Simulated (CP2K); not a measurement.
# SnHIF (SMILES [F][SnH][I]) at AM1

What is the vertical ionisation energy of SnHIF at AM1? 

The calculation is run with CP2K 2026.2.

5 further runs of the same task are left out: 5 set aside as unsound or not needed.

**1. The system as given**

SnHIF: 4 atoms, total charge 0, spin state doublet. SMILES: `[F][SnH][I]`. The shape comes from a force field and isn't a relaxed structure.

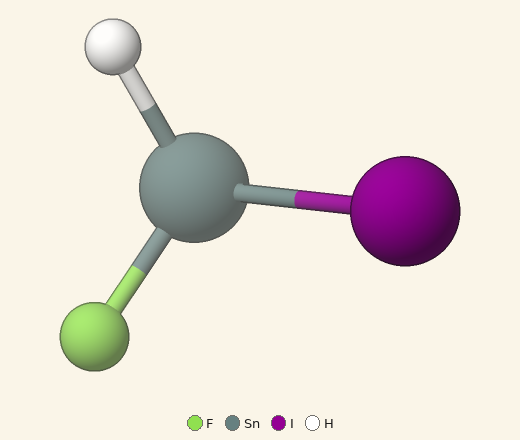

Viewed from a chosen angle; fluorine green, tin teal, iodine purple, hydrogen white.

**2. A single-point energy at AM1**

Contents of molecule.pdb:

```
HETATM    1 F    MOL A   1      -1.784   0.008   0.588  1.00  0.00           F
HETATM    2 Sn   MOL A   1      -0.241  -0.129  -0.519  1.00  0.00          SN
HETATM    3 I    MOL A   1       1.671  -1.413   0.894  1.00  0.00           I
HETATM    4 H    MOL A   1       0.409   1.474  -0.983  1.00  0.00           H
END
```

Contents of gas.inp:

```
&global
    project_name gas
    run_type ENERGY
    print_level MEDIUM
&end global

&force_eval
    method Quickstep
    &dft
        multiplicity 2
        lsd T
        # Quickstep
        &qs
            method AM1
            eps_default 1.0E-10
            &se
                &coulomb
                    cutoff [angstrom] 50
                    rc_range [angstrom] 0
                &end coulomb
                &exchange
                    cutoff [angstrom] 50
                    rc_range [angstrom] 0
                &end exchange
            &end se
        &end qs
        # no periodic images
        &poisson
            periodic NONE
            poisson_solver ANALYTIC
        &end poisson
        # self-consistent field
        &scf
            scf_guess ATOMIC
            eps_scf 1.0E-07
            max_scf 40
            &ot
                minimizer DIIS
                preconditioner FULL_ALL
            &end ot
            &outer_scf
                eps_scf 1.0E-07
                max_scf 5
            &end outer_scf
        &end scf
        # extra output
        &print
            &moments
                periodic F
                reference COM
                max_moment 1
            &end moments
            &mo_cubes
                nlumo 5
                nhomo -1
                write_cube F
            &end mo_cubes
            &hirshfeld OFF
            &end hirshfeld
        &end print
    &end dft
    # atoms, cell and kinds
    &subsys
        &cell
            abc 15.5 14.9 13.9
            periodic NONE
        &end cell
        &topology
            coord_file_name molecule.pdb
            coord_file_format PDB
            conn_file_format OFF
            &center_coordinates
            &end center_coordinates
        &end topology
    &end subsys
&end force_eval
```

Run with:

```
$ OMP_NUM_THREADS=1 cp2k.psmp -i gas.inp > gas.out 2>&1
```

The log of the run:

```text
CP2K| version string:                                       CP2K version 2026.2
[...]
 GLOBAL| Method name                                                        CP2K
[...]
 GLOBAL| Run type                                                         ENERGY
[...]
                             - Atoms:                                          4
[...]
                             - Spherical basis functions:                     13
[...]
 Number of electrons:                                                         10
[...]
     1 OT DIIS     0.15E+00    0.0     0.13193805       -32.7287423340 -3.27E+01
[...]
     9 OT DIIS     0.15E+00    0.0     0.00000006       -34.1363919819 -3.34E-12
  *** SCF run converged in     9 steps ***
  Core-core repulsion energy [eV]:                            591.76847644738666
  Core Hamiltonian energy [eV]:                             -1572.21027449118014
  Two-electron integral energy [eV]:                          103.08666469117638
  Electronic energy [eV]:                                   -1520.66694214559197
  Total energy [eV]:                                         -928.89846569820543
  Atomic reference energy [eV]:                               928.55596348248571
  Heat of formation [kcal/mol]:                                -7.89828935391621
[...]
 SE_DIPOLE| Moment [Debye]          0.44151969      -0.77301886       3.07631184
 SE_DIPOLE| Derivative [a.u.]       0.00000000       0.00000000       0.00000000
 *** WARNING in qs_scf_post_se.F:140 :: Printing of MO cube files not ***
 *** implemented for Semi-Empirical method.                           ***
 ENERGY| Total FORCE_EVAL ( QS ) energy [hartree]            -34.136391981931382
[...]
```

It took 1.4 s on 1 thread of Arm Neoverse N1, shared host; peak memory 0.14 GiB.

**3. The singlet cation, same level**

molecule.pdb is that of step 2.

Contents of qs.inp:

```
&GLOBAL
  PROJECT qs
  RUN_TYPE ENERGY
  PRINT_LEVEL MEDIUM
&END GLOBAL

&FORCE_EVAL
  METHOD Quickstep
  &DFT
    CHARGE 1
    &QS
      METHOD AM1
      EPS_DEFAULT 1.0E-10
      &SE
        &COULOMB
          CUTOFF [angstrom] 50
          RC_RANGE [angstrom] 0
        &END COULOMB
        &EXCHANGE
          CUTOFF [angstrom] 50
          RC_RANGE [angstrom] 0
        &END EXCHANGE
      &END SE
    &END QS
    &POISSON
      PERIODIC NONE
      POISSON_SOLVER ANALYTIC
    &END POISSON
    &SCF
      SCF_GUESS ATOMIC
      EPS_SCF 1.0E-07
      MAX_SCF 150
      ADDED_MOS 8
      &DIAGONALIZATION
        ALGORITHM STANDARD
      &END DIAGONALIZATION
      &MIXING
        METHOD DIRECT_P_MIXING
        ALPHA 0.4
      &END MIXING
    &END SCF
    &PRINT
      &MOMENTS
        PERIODIC F
        REFERENCE COM
        MAX_MOMENT 1
      &END MOMENTS
      &MO ON
        ENERGIES T
        OCCUPATION_NUMBERS T
        NDIGITS 6
        &EACH
          QS_SCF 0
        &END EACH
        ADD_LAST NUMERIC
      &END MO
      &HIRSHFELD OFF
      &END HIRSHFELD
    &END PRINT
  &END DFT
  &SUBSYS
    &CELL
      ABC 15.5 14.9 13.9
      PERIODIC NONE
    &END CELL
    &TOPOLOGY
      COORD_FILE_NAME molecule.pdb
      COORD_FILE_FORMAT PDB
      CONN_FILE_FORMAT OFF
      &CENTER_COORDINATES
      &END CENTER_COORDINATES
    &END TOPOLOGY
  &END SUBSYS
&END FORCE_EVAL
```

Run with:

```
$ OMP_NUM_THREADS=1 cp2k.psmp qs.inp > qs.out
```

The log of the run:

```text
CP2K| version string:                                       CP2K version 2026.2
[...]
 GLOBAL| Method name                                                        CP2K
[...]
 GLOBAL| Run type                                                         ENERGY
[...]
 *** WARNING in qs_environment.F:2210 :: More added MOs requested than     ***
 *** available. The full set of unoccupied MOs will be used. Use           ***
 *** 'ADDED_MOS -1' to always use all available MOs and to get rid of this ***
[...]
                             - Atoms:                                          4
[...]
                             - Spherical basis functions:                     13
[...]
 Number of electrons:                                                         18
[...]
     1 P_Mix/Diag. 0.40E+00    0.0     0.80086713       -31.6520835884 -3.17E+01
[...]
    42 DIIS/Diag.  0.67E-07    0.0     0.00000010       -33.7862628465 -4.26E-14
  *** SCF run converged in    42 steps ***
  Core-core repulsion energy [eV]:                            591.76847644738666
  Core Hamiltonian energy [eV]:                             -1522.00162258318483
  Two-electron integral energy [eV]:                           21.72435748178637
  Electronic energy [eV]:                                   -1511.13944384229148
  Total energy [eV]:                                         -919.37096739490505
  Atomic reference energy [eV]:                               928.55596348248571
  Heat of formation [kcal/mol]:                               211.81105839520905
[...]
 SE_DIPOLE| Moment [Debye]          1.59872503      -2.31584670       5.01098783
 SE_DIPOLE| Derivative [a.u.]       0.00000000       0.00000000       0.00000000
 ENERGY| Total FORCE_EVAL ( QS ) energy [hartree]            -33.786262846510553
[...]
```

Run time: 0.48 s. Hardware: 1 thread of Arm Neoverse N1, shared host; peak memory 0.14 GiB.

**4. Summary of results**

Level: AM1.

| quantity | value |
| --- | --- |
| doublet SnHIF: total energy | -34.13639 Eh |
| doublet SnHIF: dipole moment | 3.20 D |
| doublet SnHIF: heat of formation | -7.9 kcal/mol |
| singlet cation: total energy | -33.78626 Eh |
| singlet cation: HOMO energy | -16.05 eV |
| singlet cation: LUMO energy | -9.21 eV |
| singlet cation: HOMO–LUMO gap | 6.84 eV |
| singlet cation: heat of formation | 211.8 kcal/mol |
| vertical ionisation energy (to the singlet cation) | 9.527 eV |

What this shows: The vertical ionisation energy comes to 9.53 eV (919 kJ/mol). Only the singlet of the ionised species was computed; a triplet could lie lower.
